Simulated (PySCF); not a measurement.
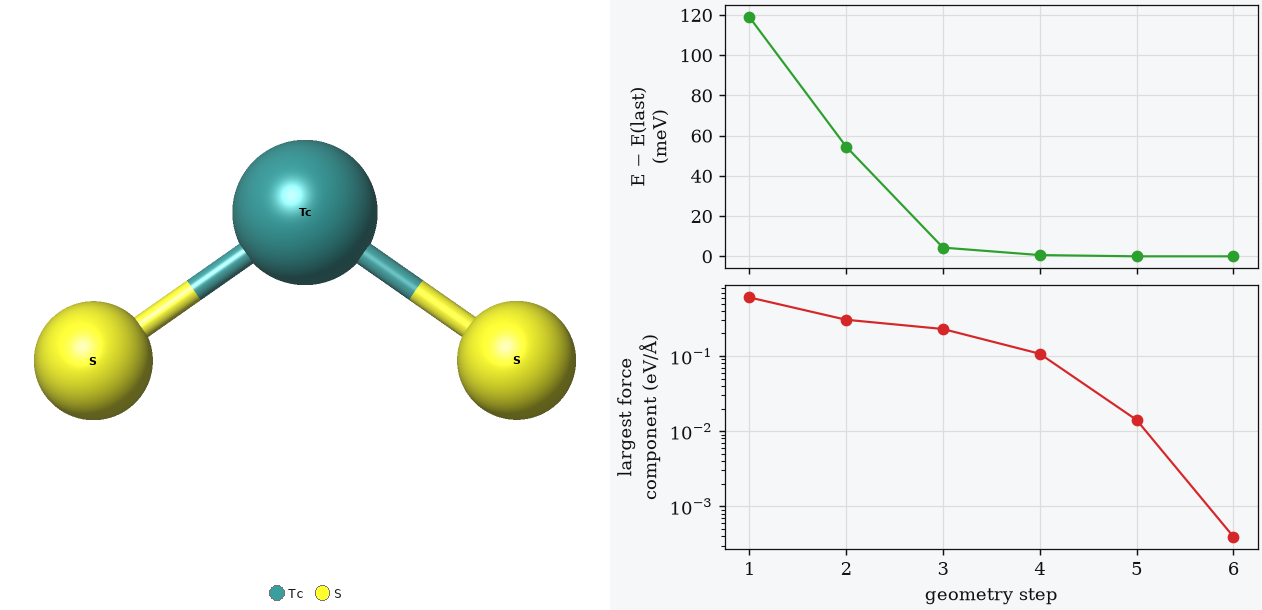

Beside the plot: the molecule at the start.

History of a geometry optimisation. The run: TcS2- molecule (charge −1), multiplicity 5, by UKS-based PBE0, Tc def2-SVPD with ECP28, S def2-SVPD; non-relativistic Hamiltonian with scalar-relativistic core potentials; density fitting (PySCF 2.14.0). The start has point group C2v, which is kept. A held symmetry can leave a saddle point.

The optimisation met its thresholds at geometry 6, counting the start as the first. The energy fell by about 120 meV from the first step to the last. The largest force component goes from about 0.6 eV/Å at the start to 4 × 10⁻⁴ eV/Å at the end.

The PySCF run behind this (3 atoms in its input) took 11 s (wall time) on 4 threads (processor not recorded).
